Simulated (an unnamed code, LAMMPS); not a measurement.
# Molecular dynamics of liquid mixture of pyrrole and H2O at 300 K (194 atoms), part 2 of 2

Wanted: a short trajectory of liquid mixture of pyrrole and H2O at 300 K (194 atoms) with its pair distributions.

unnamed code; Kohn-Sham DFT, PBE+D4, PAW (set soft_2), plane waves.

The cell: 20 C, 5 N, 121 H and 48 O. The network of contacts between molecules at the start is that of the classical potential that made the cell. The density was typed from a rule of thumb and may lie off the real one at this temperature. Only the Γ point is sampled, in a cell whose shortest periodic width is 13 Å.

So far. Step 3 (Single point at the start): The r.m.s. force component of 0.65 eV/Å and the pressure of -1.1 GPa set the starting point.

### 4. Dynamics started at 300 K

Without a thermostat the total energy must stay constant, which tests forces and time step. The time step is 0.5 fs, short enough for the stretching of bonds to hydrogen.

File input.yaml:

```yaml
crystal:
  lattice:
    - [12.62234, 0.0, 0.0]
    - [0.0, 12.62234, 0.0]
    - [0.0, 0.0, 12.62234]
  atoms:
    [... the 194 atom lines of step 3 ...]
kpoints:
  mp_grid: { grid: [1, 1, 1] }
hamiltonian:
  xc: pbe
  dispersion: d4
scf:
  occupations: { method: gaussian, width: 0.025 }
output:
  forces: true
  stress: true
md:
  timestep: 0.5
  n_steps: 190
  ensemble: nve
  temperature: 300
  initial_velocities: maxwell_boltzmann
  seed: 3389
```

On the command line:

```bash
$ dft run input.yaml --threads 4 --pin off --max-ram 8192MiB --backend cpu --events-out ev --progress --plain --runs-dir out
```

Numbers of over 12 decimals in the logs are rounded to 6 here.

What it wrote:

```text
Warning: md: disabling space-group detection — thermal motion breaks the input geometry's symmetry, so no spatial operation reduces the k-mesh or symmetrises the density; time reversal is kept, so that k and −k are solved as one point where they differ and the mesh holds both, and exact exchange and, on two spinor components, a DFT+U term hold to it where the run has them: [...]
Warning: output.stress: scf.convergence.dr2_threshold = 1e-7 eV (the SCF's general default) is looser than the 1.08e-8 eV advised for a printed stress (1e-10 eV for each atom of the cell: 194, of which 108 are counted). What an SCF threshold leaves in a stress goes as its square root, and in the free energy as the threshold itself, and one threshold admits the most on a small cell: [...]
Engine: dft, aarch64-unknown-linux-gnu
Pseudopotentials: kind: paw
Pseudopotential: C, paw, valence charge 4, recommended cutoff 420 eV (normal), C.paw
Pseudopotential: N, paw, valence charge 5, recommended cutoff 420 eV (normal), N.paw
Pseudopotential: H, paw, valence charge 1, recommended cutoff 420 eV (normal), H.paw
Pseudopotential: O, paw, valence charge 6, recommended cutoff 420 eV (normal), O.paw
Functional definition: PBE
  parameter kappa = 0.804
  parameter beta = 0.066725
  exchange = pbe_x(kappa = kappa, mu = beta*pi^2/3)
  correlation = pbe_c(beta = beta)
Crystal: 194 atoms, lattice volume = 2011.035 Å³
Basis set: ecut = 420 eV, 39127 PW (Γ), exchange–correlation on 180×180×180 points (8 copies of the dense FFT grid, shifted against one another)
Bands: 451, of which v1, the nominal top of the filled ones, is band 257 counted from 1 (256 counted from 0)
Symmetry: 1 space group operations
k-points: 1
Non-local potential: C, projectors of the file, l = 0: 2, l = 1: 2, l = 2: 1
Non-local potential: N, projectors of the file, l = 0: 2, l = 1: 2, l = 2: 1
Non-local potential: H, projectors of the file, l = 0: 2, l = 1: 1
Non-local potential: O, projectors of the file, l = 0: 2, l = 1: 2, l = 2: 1
PAW form: soft (Blöchl's): semilocal exchange-correlation on the pseudo side does not see the compensation charge
PAW one-centre angular grid: C, 110 points (default); XC on 64 Gauss nodes
PAW one-centre angular grid: N, 110 points (default); XC on 64 Gauss nodes
PAW one-centre angular grid: H, 110 points (default); XC on 64 Gauss nodes
PAW one-centre angular grid: O, 110 points (default); XC on 64 Gauss nodes
Initial density: superposition of atomic densities (neutral atoms: chi_scale 0, normalization atom), corrected by the library's trained network
Initial wavefunctions: pseudopotential atomic-orbital guess
Functional: x = pbe(κ = 0.804, μ = 0.219515), c = pbe(β = 0.066725)
[...]
md step    34: t =    17.00 fs  T =   338.7 K  F+E_penalty+E_count = -36120.58261859 eV  E_kin = 8.449626 eV  conserved = -36112.13299245 eV  P_inst = -0.0070 GPa  (4 SCF iters, 3 dispersion substeps)
[...]
md step   169: t =    84.50 fs  T =   374.3 K  F+E_penalty+E_count = -36121.47112958 eV  E_kin = 9.336658 eV  conserved = -36112.13447175 eV  P_inst = 0.7789 GPa  (4 SCF iters, 3 dispersion substeps)
md step   174: t =    87.00 fs  T =   371.1 K  F+E_penalty+E_count = -36121.39522226 eV  E_kin = 9.259093 eV  conserved = -36112.13612968 eV  P_inst = 1.4923 GPa  (4 SCF iters, 3 dispersion substeps)
md step   179: t =    89.50 fs  T =   360.6 K  F+E_penalty+E_count = -36121.12827875 eV  E_kin = 8.995169 eV  conserved = -36112.13310981 eV  P_inst = 1.1700 GPa  (4 SCF iters, 3 dispersion substeps)
md step   181: t =    90.50 fs  T =   361.9 K  F+E_penalty+E_count = -36121.16096468 eV  E_kin = 9.027302 eV  conserved = -36112.13366221 eV  P_inst = 0.8266 GPa  (4 SCF iters, 3 dispersion substeps)
[...]
Step cancelled. What follows is not a result of the run: it is the report of the last solve that finished, which converged after 4 SCF iterations.
Free energy (F): -36121.160965 eV
Harris-Foulkes:  -36121.160965 eV  (|F-HF|=3.11e-9)
Internal energy: -36121.160965 eV  (E = F + TS)
E sigma→0 (E₀):  -36121.160965 eV
Fermi energy:    0.745061 eV
--- Per-component energies (eV) ---
  E_band       = -4731.559345
  E_kinetic    = 12555.558562
  E_local      = -39968.149893  (includes V_loc(G=0)·N_el)
  E_nonlocal   = 3295.330428
  E_hartree    = 14440.293051
  E_xc         = -5845.277988
  E_vxc        = -7430.971136  (∫ρ·V_xc dr)
  E_paw        = -10307.795118  (= ΣΔE_a)
  E_vpaw       = -2063.880665  (= ΣTr[D̂ρ^β])
  E_aug_tail   = -0.027750  (compensation charges beyond the density's cutoff)
  E_ewald      = -10284.234589
  E_disp       = -6.857668  (pairwise vdW)
  E_smearing   = -0.000000  (= −TS)
  E_closure    = 0.000000  (closes the sum)
  Σ components = -36121.160965   (vs F -36121.160965, Δ=0.00e0)
--- Forces (eV/Å), atoms counted from 1 ---
  atom   1  C      0.03376829     0.58357501    -1.69268068
  atom   2  C     -0.23376149    -0.90970886     1.23272195
  atom   3  C     -0.06643243     0.97606931     2.12525911
  atom   4  N      0.40479830    -0.26776178    -0.99067239
  atom   5  C     -0.45669746    -0.70067547     0.38202666
  atom   6  H      0.98652328     0.64744283     1.25705156
  atom   7  H     -0.50031825    -0.54529921    -0.48786839
  atom   8  H      0.04143335     0.05976374    -1.22065563
[...]
atom  13  C      0.25435948    -0.37151633     0.32804103
  atom  14  N     -1.29220509     0.38567743    -0.39001391
[...]
atom 193  H      0.17272982    -0.99550267    -1.82100119
  atom 194  H      0.22647538     0.34359671    -0.35416421
  max |Σ_I F_I| component: 9.73e-5 eV/Å
--- Stress (GPa, compression-positive) ---
        0.790686       0.191077       0.157068
        0.191077       0.194878      -0.111480
        0.157068      -0.111480       0.048372
  P = ⅓ Tr σ = 0.3446 GPa (3.446 kbar)
End of that report.
Error: SIGTERM received: cancelled by the caller after 1 completed SCF iterations
```

It took 43 min on 4 threads of Arm Neoverse V2, shared host; peak memory 2.9 GiB.

The run stopped at its limit before the end that the input asks for; the steps made so far are sound.

Rows from the run:

| time (fs) | T (K) | potential (meV/atom) | conserved (meV/atom) |
| --- | --- | --- | --- |
| 0.0 | 300 | 0.0 | 0.00 |
| 6.0 | 314 | -1.8 | 0.05 |
| 12.0 | 317 | -2.1 | 0.06 |
| 18.0 | 335 | -4.5 | 0.02 |
| 24.0 | 340 | -5.1 | 0.02 |
| 30.0 | 315 | -1.9 | 0.05 |
| 36.0 | 381 | -10.4 | 0.00 |
| 42.0 | 349 | -6.3 | 0.03 |
| 48.5 | 352 | -6.7 | 0.04 |
| 54.5 | 349 | -6.2 | 0.02 |
| 60.5 | 350 | -6.4 | 0.03 |
| 66.5 | 396 | -12.3 | 0.02 |
| 72.5 | 386 | -11.0 | 0.02 |
| 78.5 | 376 | -9.8 | 0.03 |
| 84.5 | 374 | -9.5 | 0.02 |
| 90.5 | 362 | -7.9 | 0.03 |

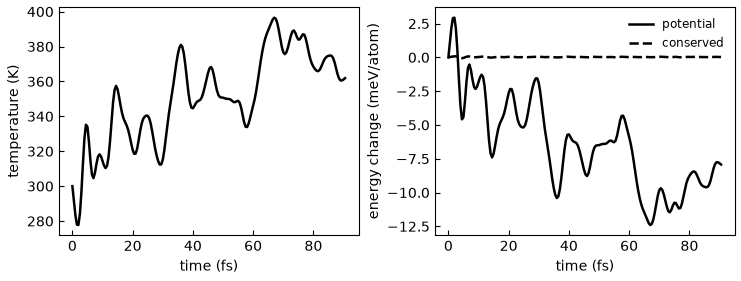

Temperature and energies against time.

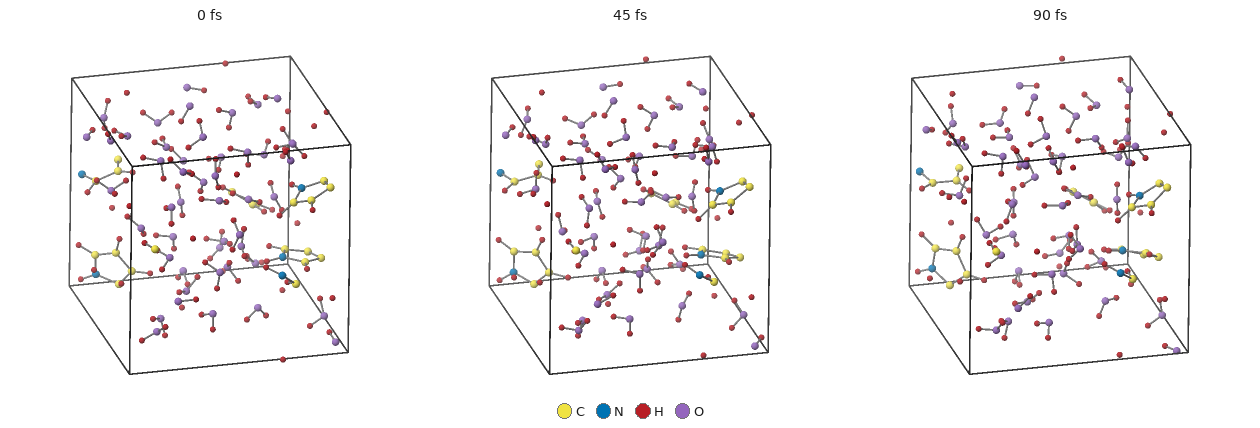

3 frames of the run. Bonds to atoms that aren't drawn are left out.

Mean square displacement from the first frame to the last: C 0.11 Å², N 0.12 Å², H 0.39 Å², O 0.31 Å².

Table of mean square displacement by time lag:

| time lag (fs) | C (Å²) | H (Å²) | N (Å²) | O (Å²) |
| --- | --- | --- | --- | --- |
| 0.5 | 1.7e-5 | 2.1e-4 | 1.7e-5 | 1.7e-5 |
| 4.0 | 0.00104 | 0.0116 | 0.00104 | 0.00103 |
| 8.0 | 0.00361 | 0.0354 | 0.00365 | 0.00391 |
| 13.5 | 0.00794 | 0.0791 | 0.00790 | 0.0106 |
| 17.0 | 0.0104 | 0.106 | 0.0101 | 0.0164 |
| 21.0 | 0.0128 | 0.134 | 0.0122 | 0.0245 |
| 24.5 | 0.0151 | 0.159 | 0.0141 | 0.0328 |
| 28.5 | 0.0180 | 0.180 | 0.0171 | 0.0434 |
| 32.0 | 0.0209 | 0.194 | 0.0204 | 0.0536 |
| 38.0 | 0.0266 | 0.210 | 0.0269 | 0.0728 |
| 41.5 | 0.0302 | 0.218 | 0.0308 | 0.0850 |
| 45.5 | 0.0348 | 0.229 | 0.0353 | 0.100 |

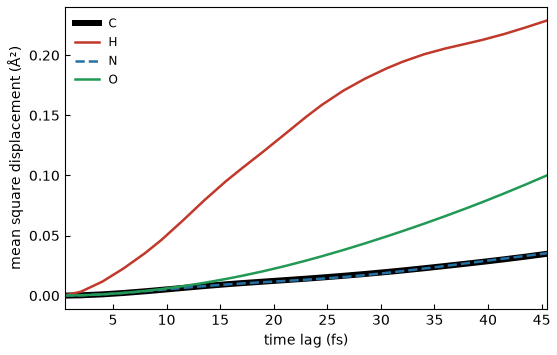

Mean square displacement against time lag.

The drift taken off is the plain mean over atoms, not the centre of mass, so with hydrogen in the cell the heavy atoms' values at short lags are too large.

Over the second half of 90 fs the temperature averages 368 K with swings of 17 K r.m.s. The conserved energy stays within 0.08 meV/atom. From first frame to last H has the largest mean square displacement, 0.39 Å² at the end; the farthest move is 1.29 Å. The mean temperature of 368 K lies well off the 300 K of the input: without a thermostat, the energy that the start releases heats the cell. The run spans 0.09 ps, too short for its means to be equilibrium values.

### 5. Distances and neighbours late in the run

The g(r) is a mean over the second half; what follows it is taken at the last frame.

Bonds before and after, by the cutoffs listed below:

| pair | bonds before | bonds after | mean before (Å) | mean after (Å) | spread before (Å) | spread after (Å) |
| --- | --- | --- | --- | --- | --- | --- |
| H-O | 96 | 96 | 1.000 | 0.992 | 0.000 | 0.026 |
| H-C | 20 | 20 | 1.084 | 1.085 | 0.026 | 0.030 |
| H-N | 5 | 5 | 1.018 | 1.012 | 0.013 | 0.014 |
| C-C | 15 | 15 | 1.383 | 1.387 | 0.023 | 0.031 |
| C-N | 10 | 10 | 1.356 | 1.362 | 0.022 | 0.029 |

Density 0.991 g/cm³, 10.37 Å³ an atom.

Mean of 14 frames. g(r), total and by pair (bins of 0.2 Å):

| r (Å) | total | H-H | H-O | H-C | H-N | O-O | O-C |
| --- | --- | --- | --- | --- | --- | --- | --- |
| 0.90 | 3.02 | 0.00 | 9.70 | 0.00 | 1.09 | 0.00 | 0.00 |
| 1.10 | 2.09 | 0.00 | 3.88 | 5.60 | 5.30 | 0.00 | 0.00 |
| 1.30 | 0.38 | 0.02 | 0.00 | 0.00 | 0.00 | 0.00 | 0.00 |
| 1.50 | 0.86 | 1.56 | 0.21 | 0.00 | 0.00 | 0.00 | 0.00 |
| 1.70 | 0.63 | 0.59 | 1.30 | 0.00 | 0.00 | 0.00 | 0.00 |
| 1.90 | 0.44 | 0.26 | 1.08 | 0.01 | 0.00 | 0.00 | 0.00 |
| 2.10 | 0.73 | 0.77 | 0.50 | 1.29 | 2.54 | 0.00 | 0.00 |
| 2.30 | 0.97 | 1.24 | 0.19 | 1.78 | 0.66 | 0.00 | 0.00 |
| 2.50 | 0.69 | 1.37 | 0.19 | 0.41 | 0.20 | 0.69 | 0.00 |
| 2.70 | 0.80 | 1.04 | 0.44 | 0.41 | 0.24 | 3.18 | 0.00 |
| 2.90 | 0.81 | 0.78 | 0.99 | 0.32 | 0.53 | 2.17 | 0.03 |
| 3.10 | 0.99 | 0.83 | 1.52 | 0.66 | 0.55 | 1.06 | 0.35 |
| 3.30 | 1.25 | 0.91 | 1.72 | 1.56 | 1.92 | 0.81 | 0.86 |
| 3.50 | 1.08 | 1.04 | 1.29 | 0.80 | 0.85 | 0.95 | 1.25 |
| 3.70 | 1.03 | 1.08 | 1.12 | 0.79 | 0.83 | 1.04 | 0.89 |
| 3.90 | 1.06 | 1.19 | 1.01 | 0.86 | 1.26 | 1.15 | 0.81 |
| 4.10 | 1.07 | 1.15 | 0.98 | 1.01 | 1.21 | 1.10 | 1.08 |
| 4.30 | 1.00 | 1.10 | 0.94 | 0.96 | 0.70 | 1.17 | 0.85 |
| 4.50 | 1.02 | 0.99 | 1.02 | 0.99 | 0.66 | 1.27 | 1.18 |
| 4.70 | 0.96 | 0.92 | 0.98 | 1.10 | 0.66 | 1.09 | 0.83 |
| 4.90 | 1.01 | 0.99 | 1.02 | 1.06 | 0.88 | 1.10 | 0.98 |
| 5.10 | 0.96 | 0.95 | 0.94 | 0.87 | 1.06 | 1.06 | 1.18 |
| 5.30 | 0.99 | 0.96 | 1.02 | 1.04 | 0.98 | 0.91 | 1.00 |
| 5.50 | 0.95 | 0.95 | 0.93 | 1.06 | 1.06 | 0.90 | 0.74 |
| 5.70 | 0.93 | 0.91 | 0.95 | 0.91 | 0.98 | 0.86 | 1.06 |
| 5.90 | 1.03 | 1.03 | 1.04 | 0.95 | 1.15 | 0.76 | 1.11 |
| 6.10 | 1.00 | 1.04 | 0.96 | 1.02 | 1.23 | 0.86 | 1.10 |

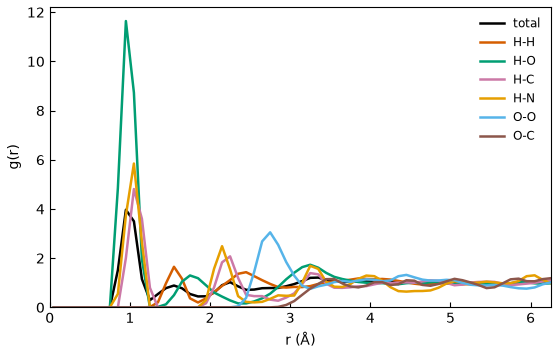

Pair distribution functions, lightly smoothed.

Bonds by pair of elements; cutoffs follow the first minimum of g(r), held within bounds set by covalent radii, and pairs that aren't listed don't count as bonded:

| pair A-B | cutoff (Å) | bonds | mean length (Å) | spread (Å) | shortest (Å) | B about A | A about B |
| --- | --- | --- | --- | --- | --- | --- | --- |
| H-O | 1.21 | 96 | 0.992 | 0.026 | 0.933 | 0.793 | 2 |
| H-C | 1.34 | 20 | 1.08 | 0.03 | 1.04 | 0.165 | 1 |
| H-N | 1.27 | 5 | 1.01 | 0.014 | 0.984 | 0.041 | 1 |
| C-C | 1.85 | 15 | 1.39 | 0.031 | 1.35 | 1.5 | 1.5 |
| C-N | 1.79 | 10 | 1.36 | 0.029 | 1.30 | 0.5 | 2 |

How many atoms have how many bonded neighbours:

| element | mean | 1 | 2 | 3 |
| --- | --- | --- | --- | --- |
| C | 3 | 0 | 0 | 20 |
| H | 1 | 121 | 0 | 0 |
| N | 3 | 0 | 0 | 5 |
| O | 2 | 0 | 48 | 0 |

Bond angles (no mean is given where the spread exceeds 20°):

| angle | count | mean (°) | spread (°) |
| --- | --- | --- | --- |
| H-O-H | 48 | 102 | 6 |
| C-C-H | 30 | 128 | 5.1 |
| C-N-H | 10 | 125 | 3.7 |
| H-C-N | 10 | 118 | 1.9 |
| C-C-N | 10 | 107 | 1.8 |

Hydrogen bonds between water molecules (O–O under 3.5 Å, H–O···O angle under 30°):

| hydrogen bonds to other water | molecules |
| --- | --- |
| 0 | 0 |
| 1 | 2 |
| 2 | 5 |
| 3 | 22 |
| 4 | 19 |

Rings of the network by King's shortest-path rule, up to 12 atoms, one path for each pair of neighbours; H, halogens, alkali and alkaline-earth atoms are left out, and the last column divides by all other atoms, bonded or not:

| ring size (atoms) | rings | per network atom |
| --- | --- | --- |
| 5 | 5 | 0.068 |

With the cutoffs above, all C atoms have 3, all H atoms have 1, all N atoms have 3 and all O atoms have 2 bonded neighbours. The H-O-H angle averages 102° with a spread of 6°. The 48 water molecules hold 3.21 hydrogen bonds each to other water on average, with a mean O–O distance of 2.85 Å. All rings counted have 5 atoms.

### 6. Results

* mean temperature, second half: 367.7 K
* temperature swing, second half: 16.56 K
* mean pressure, second half: 0.3368 GPa
* slope of the conserved energy against time, by least squares: 0.0313 meV/atom/ps
* wall time of the 2 DFT runs: 43 min

Over the second half of 90 fs the temperature averages 368 K with swings of 17 K r.m.s. The conserved energy stays within 0.08 meV/atom. The mean temperature of 368 K lies well off the 300 K of the input: without a thermostat, the energy that the start releases heats the cell. The run spans 0.09 ps, too short for its means to be equilibrium values. With the cutoffs above, all C atoms have 3, all H atoms have 1, all N atoms have 3 and all O atoms have 2 bonded neighbours. The 48 water molecules hold 3.21 hydrogen bonds each to other water on average, with a mean O–O distance of 2.85 Å.

Caveats: The force components of 0.65 eV/Å r.m.s. hold both thermal displacement and the mismatch between the potential that made the cell and DFT, above all in bond lengths inside molecules. The network of contacts between molecules at the start is that of the classical potential that made the cell; DFT moved the atoms only locally, and no bond changed. The pressure of a single frame lacks the kinetic term.

[Logs are printed without paths, hosts, clocks, repeated set-up lines and the standing remarks that a program may print on its own settings, such as how far it seeks lower states.]

[Hosts, paths, dates, database ids (printed as entryN), source tags and the programs' standing remarks are cut or masked in the printed files.]
